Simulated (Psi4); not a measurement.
**Single-point calculation, with input and output: CH7BGe (part 1 of 2)**

- system: CH7BGe
- method: M06-2X/def2-SVP, UKS (Psi4 1.11)

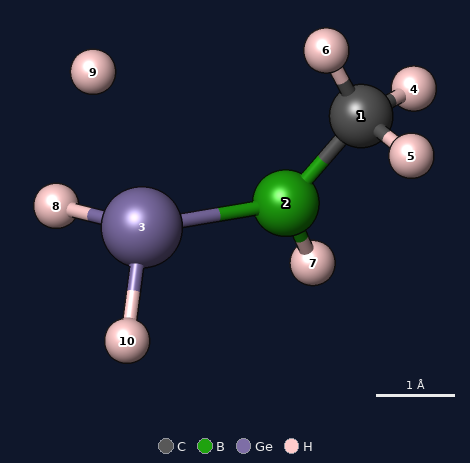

Figure 1. The input geometry (ball-and-stick view, seen at a tilt; atoms are numbered from 1 in the order of the input). Sticks mark near contacts. Bond lengths as drawn: B–C 1.55 Å, B–Ge 2.07 Å, B–H 1.20 Å, C–H 1.09 to 1.11 Å and Ge–H 1.54 Å.

Input (input.in):
```
memory 1.6 GB

molecule m {
  C     -0.752769     0.061141    -2.190620
  B      0.444631    -0.909859    -2.330620
  Ge     1.569831    -1.571459    -0.729320
  H     -1.514069    -0.038359    -2.967920
  H     -0.288769     1.050441    -2.360520
  H     -1.218569     0.111841    -1.205120
  H      0.784531    -1.268559    -3.423920
  H      1.376931    -3.094259    -0.562620
  H      0.729200    -0.128900     2.224000
  H      3.079031    -1.345159    -0.948820
  units angstrom
  symmetry c1
}

set {
  basis def2-SVP
  reference uks
  guess_mix true
}

set reference uhf
set stability_analysis follow
set max_attempts 5
energy("scf")
set reference uks
set stability_analysis none
set guess read
set guess_mix false

result, w = energy("m06-2x", return_wfn=True)
```

Machine: 1 thread of Intel Xeon (Sapphire Rapids), 32 GiB of memory available, shared host.

Launched with:
```bash
psi4 -i input.in -o input.out -n 1
```

What the program printed:
```
Psi4 1.11 release

   => Loading Basis Set <=

    Name: DEF2-SVP
    Role: ORBITAL
    Keyword: BASIS

         ---------------------------------------------------------
                                   SCF
                              UHF Reference
                        1 Threads,   1525 MiB Core
         ---------------------------------------------------------

  ==> Geometry <==

    Molecular point group: c1
    Full point group: C1

    Geometry (in Angstrom), charge = 0, multiplicity = 1:

       Center              X                  Y                   Z               Mass
    ------------   -----------------  -----------------  -----------------  -----------------
         C           -1.857511779090     1.313214214375    -1.083007207081    12.000000000000
         B           -0.660111779090     0.342214214375    -1.223007207081    11.009305360000
         GE           0.465088220910    -0.319385785625     0.378292792919    73.921177761000
         H           -2.618811779090     1.213714214375    -1.860307207081     1.007825032230
         H           -1.393511779090     2.302514214375    -1.252907207081     1.007825032230
         H           -2.323311779090     1.363914214375    -0.097507207081     1.007825032230
         H           -0.320211779090    -0.016485785625    -2.316307207081     1.007825032230
         H            0.272188220910    -1.842185785625     0.544992792919     1.007825032230
         H           -0.375542779090     1.123173214375     3.331612792919     1.007825032230
         H            1.974288220910    -0.093085785625     0.158792792919     1.007825032230

  Running in c1 symmetry.

  Rotational constants: A =      0.60794  B =      0.10299  C =      0.09254 [cm^-1]
  Rotational constants: A =  18225.60631  B =   3087.52470  C =   2774.13492 [MHz]
  Nuclear repulsion =  153.698171049459887

  Charge       = 0
  Multiplicity = 1
  Electrons    = 50
  Nalpha       = 25
  Nbeta        = 25

  ==> Algorithm <==

  SCF Algorithm Type is DF.
  DIIS enabled.
  MOM disabled.
  Fractional occupation disabled.
  Guess Type is SAD.
  Energy threshold   = 1.00e-06
  Density threshold  = 1.00e-06
  Integral threshold = 1.00e-12

  ==> Primary Basis <==

  Basis Set: DEF2-SVP
    Blend: DEF2-SVP
    Number of shells: 45
    Number of basis functions: 95
    Number of Cartesian functions: 100
    Spherical Harmonics?: true
    Max angular momentum: 2

   => Loading Basis Set <=

    Name: (DEF2-SVP AUX)
    Role: JKFIT
    Keyword: DF_BASIS_SCF

  ==> Integral Setup <==

  DFHelper Memory: AOs need 0.040 GiB; user supplied 1.118 GiB.
  SCF_SUBTYPE=INCORE selected. In-core MEM_DF algorithm will be used.
  Using in-core AOs.

  ==> MemDFJK: Density-Fitted J/K Matrices <==

    J tasked:                   Yes
    K tasked:                   Yes
    wK tasked:                   No
    Memory [MiB]:              1144
    Algorithm:                 Core
    Schwarz Cutoff:           1E-12
    Mask sparsity (%):       3.8560
    Fitting Condition:        1E-10

   => Auxiliary Basis Set <=

  Basis Set: (DEF2-SVP AUX)
    Blend: DEF2-UNIVERSAL-JKFIT
    Number of shells: 152
    Number of basis functions: 542
    Number of Cartesian functions: 689
    Spherical Harmonics?: true
    Max angular momentum: 5

  Minimum eigenvalue in the overlap matrix is 4.5005246348E-03.
  Reciprocal condition number of the overlap matrix is 7.9827031847E-04.
    Using symmetric orthogonalization.

  ==> Pre-Iterations <==

  SCF Guess: Superposition of Atomic Densities via on-the-fly atomic UHF (no occupation information).

   -------------------------
    Irrep   Nso     Nmo
   -------------------------
     A         95      95
   -------------------------
    Total      95      95
   -------------------------

  ==> Iterations <==

                           Total Energy        Delta E     RMS |[F,P]|

   @DF-UHF iter SAD: -2136.76009441803490   -2.13676e+03   0.00000e+00
  Mixing beta HOMO/LUMO orbitals (25,26)
   @DF-UHF iter   1: -2139.80897267861201   -3.04888e+00   2.30890e-02 ADIIS/DIIS
   @DF-UHF iter   2: -2140.15863766162784   -3.49665e-01   2.32772e-02 ADIIS/DIIS
   @DF-UHF iter   3: -2140.62702549215010   -4.68388e-01   1.47745e-02 ADIIS/DIIS
   @DF-UHF iter   4: -2141.39336088952041   -7.66335e-01   2.34968e-03 ADIIS/DIIS
   @DF-UHF iter   5: -2141.45771913009685   -6.43582e-02   7.64900e-04 ADIIS/DIIS
   @DF-UHF iter   6: -2141.46725751627537   -9.53839e-03   2.81407e-04 ADIIS/DIIS
   @DF-UHF iter   7: -2141.47025324327842   -2.99573e-03   1.70917e-04 ADIIS/DIIS
   @DF-UHF iter   8: -2141.47160902935366   -1.35579e-03   9.14222e-05 DIIS
   @DF-UHF iter   9: -2141.47203835568189   -4.29326e-04   8.10872e-05 DIIS
   @DF-UHF iter  10: -2141.47214762566318   -1.09270e-04   9.24304e-05 DIIS
   @DF-UHF iter  11: -2141.47186142276951    2.86203e-04   2.37836e-05 DIIS
   @DF-UHF iter  12: -2141.47187003408135   -8.61131e-06   7.92085e-06 DIIS
   @DF-UHF iter  13: -2141.47187169868175   -1.66460e-06   3.19609e-06 DIIS
   @DF-UHF iter  14: -2141.47187203085787   -3.32176e-07   1.54569e-06 DIIS
   @DF-UHF iter  15: -2141.47187211066557   -7.98077e-08   8.41135e-07 DIIS
  Energy and wave function converged.

    Negative totally symmetric eigenvalue detected: -0.188610
    Wavefunction unstable!
    Lowest UHF->UHF stability eigenvalues:
       A -0.188610

    Rotating orbitals by 0.5 * pi / 2 radians along unstable eigenvector.
    Running SCF again with the rotated orbitals.
   @DF-UHF iter  16: -2141.40322480980285   -2.14140e+03   2.35832e-03 ADIIS/DIIS
   @DF-UHF iter  17: -2141.53097322179974   -1.27748e-01   1.03717e-03 ADIIS/DIIS
   @DF-UHF iter  18: -2141.54745478747736   -1.64816e-02   5.05913e-04 ADIIS/DIIS
   @DF-UHF iter  19: -2141.54944922930372   -1.99444e-03   1.00803e-04 ADIIS/DIIS
   @DF-UHF iter  20: -2141.54964643951917   -1.97210e-04   3.06007e-05 DIIS
   @DF-UHF iter  21: -2141.54966880516531   -2.23656e-05   1.02384e-05 DIIS
   @DF-UHF iter  22: -2141.54967132412003   -2.51895e-06   3.84435e-06 DIIS
   @DF-UHF iter  23: -2141.54967168095209   -3.56832e-07   1.52466e-06 DIIS
   @DF-UHF iter  24: -2141.54967174911826   -6.81662e-08   6.37737e-07 DIIS
    Wavefunction stable under totally symmetric rotations.
    Lowest totally symmetric eigenvalue: 0.105145
    Lowest UHF->UHF stability eigenvalues:
       A 0.105145

    Stability analysis over.

  ==> Post-Iterations <==

   @Spin Contamination Metric:   9.559579474E-01
   @S^2 Expected:                0.000000000E+00
   @S^2 Observed:                9.559579474E-01
   @S   Expected:                0.000000000E+00
   @S   Observed:                0.000000000E+00

    Orbital Energies [Eh]
    ---------------------

    Alpha Occupied:

       1A   -405.179880     2A    -52.109320     3A    -46.210198
       4A    -46.209931     5A    -46.209421     6A    -11.216115
       7A     -7.622803     8A     -7.162855     9A     -5.141937
      10A     -5.140969    11A     -5.137753    12A     -1.615703
      13A     -1.614398    14A     -1.612918    15A     -1.611529
      16A     -1.611199    17A     -0.954404    18A     -0.700432
      19A     -0.616190    20A     -0.570690    21A     -0.554035
      22A     -0.489614    23A     -0.486784    24A     -0.454164
      25A     -0.393195

    Alpha Virtual:

      26A      0.050973    27A      0.072424    28A      0.175789
      29A      0.214951    30A      0.223171    31A      0.238812
      32A      0.244963    33A      0.273379    34A      0.310953
      35A      0.322170    36A      0.347193    37A      0.429198
      38A      0.453906    39A      0.468644    40A      0.530057
      41A      0.543617    42A      0.551207    43A      0.581524
      44A      0.603348    45A      0.633497    46A      0.681692
      47A      0.684666    48A      0.696696    49A      0.743307
      50A      0.811585    51A      0.835620    52A      0.852179
      53A      0.888399    54A      0.900125    55A      0.926613
      56A      0.959032    57A      1.051770    58A      1.106121
      59A      1.152029    60A      1.204868    61A      1.328247
      62A      1.452538    63A      1.577468    64A      1.607359
      65A      1.611587    66A      1.613820    67A      1.663838
      68A      1.695871    69A      1.708049    70A      1.795987
      71A      1.807518    72A      1.866613    73A      1.898338
      74A      2.003580    75A      2.032657    76A      2.061829
      77A      2.077403    78A      2.131762    79A      2.192771
      80A      2.204150    81A      2.237716    82A      2.301131
      83A      2.425432    84A      2.658747    85A      2.748707
      86A      2.787359    87A      2.857606    88A      2.859429
      89A      2.897093    90A      2.955753    91A      3.056995
      92A      3.073662    93A      3.100664    94A      3.302526
      95A      3.332048

    Beta Occupied:

       1A   -405.182224     2A    -52.110272     3A    -46.213050
       4A    -46.210376     5A    -46.210075     6A    -11.216061
       7A     -7.623487     8A     -7.167648     9A     -5.149462
      10A     -5.142747    11A     -5.141566    12A     -1.617716
      13A     -1.617426    14A     -1.615824    15A     -1.612763
      16A     -1.612080    17A     -0.954650    18A     -0.736123
      19A     -0.631936    20A     -0.572350    21A     -0.554901
      22A     -0.491873    23A     -0.462587    24A     -0.406492
      25A     -0.310762

    Beta Virtual:

      26A      0.066871    27A      0.078575    28A      0.163845
      29A      0.191820    30A      0.205147    31A      0.226101
      32A      0.243296    33A      0.268267    34A      0.304477
      35A      0.310141    36A      0.342559    37A      0.420156
      38A      0.448034    39A      0.463960    40A      0.503477
      41A      0.538160    42A      0.546491    43A      0.562893
      44A      0.584260    45A      0.647974    46A      0.658964
      47A      0.674033    48A      0.723406    49A      0.790966
      50A      0.808600    51A      0.825896    52A      0.848371
      53A      0.885444    54A      0.899633    55A      0.926224
      56A      0.953878    57A      1.043578    58A      1.098279
      59A      1.147604    60A      1.202319    61A      1.324200
      62A      1.451281    63A      1.579924    64A      1.619186
      65A      1.694108    66A      1.703142    67A      1.736678
      68A      1.736882    69A      1.773229    70A      1.793257
      71A      1.806973    72A      1.864262    73A      1.892362
      74A      2.000217    75A      2.030801    76A      2.061518
      77A      2.076291    78A      2.129839    79A      2.188210
      80A      2.198937    81A      2.235475    82A      2.300777
      83A      2.424396    84A      2.658336    85A      2.747491
      86A      2.785040    87A      2.844320    88A      2.847846
      89A      2.895040    90A      2.940977    91A      3.055820
      92A      3.067731    93A      3.095490    94A      3.302459
      95A      3.331835

    Final Occupation by Irrep:
              A
    DOCC [    25 ]
    SOCC [     0 ]
    NA   [    25 ]
    NB   [    25 ]

  @DF-UHF Final Energy: -2141.54967174911826

   => Energetics <=

    Nuclear Repulsion Energy =            153.6981710494598872
    One-Electron Energy =               -3289.3048308786501366
    Two-Electron Energy =                 994.0569880800721876
    Total Energy =                      -2141.5496717491182608

  UHF NO Occupations:
  HONO-2 :   23  A 1.9996866
  HONO-1 :   24  A 1.9982146
  HONO-0 :   25  A 1.2213247
  LUNO+0 :   26  A 0.7786753
  LUNO+1 :   27  A 0.0017854
  LUNO+2 :   28  A 0.0003134
  LUNO+3 :   29  A 0.0002489

Computation Completed

Properties will be evaluated at   0.000000,   0.000000,   0.000000 [a0]

Properties computed using the SCF density matrix

 Multipole Moments:

 ------------------------------------------------------------------------------------
     Multipole            Electronic (a.u.)      Nuclear  (a.u.)        Total (a.u.)
 ------------------------------------------------------------------------------------

 L = 1.  Multiply by 2.5417464519 to convert [e a0] to [Debye]
 Dipole X            :          7.8559377           -8.2160000           -0.3600623
 Dipole Y            :         -6.1594304            6.4658297            0.3063993
 Dipole Z            :          3.4870032           -3.7782057           -0.2912025
 Magnitude           :                                                    0.5552696

 ------------------------------------------------------------------------------------

	total time  =          5 seconds =       0.08 minutes

   => Loading Basis Set <=
```

Run time: the Psi4 run behind this (10 atoms in its input) took 20 s on one thread of Intel Xeon Platinum 8488C (Sapphire Rapids). The machine was shared with other jobs.
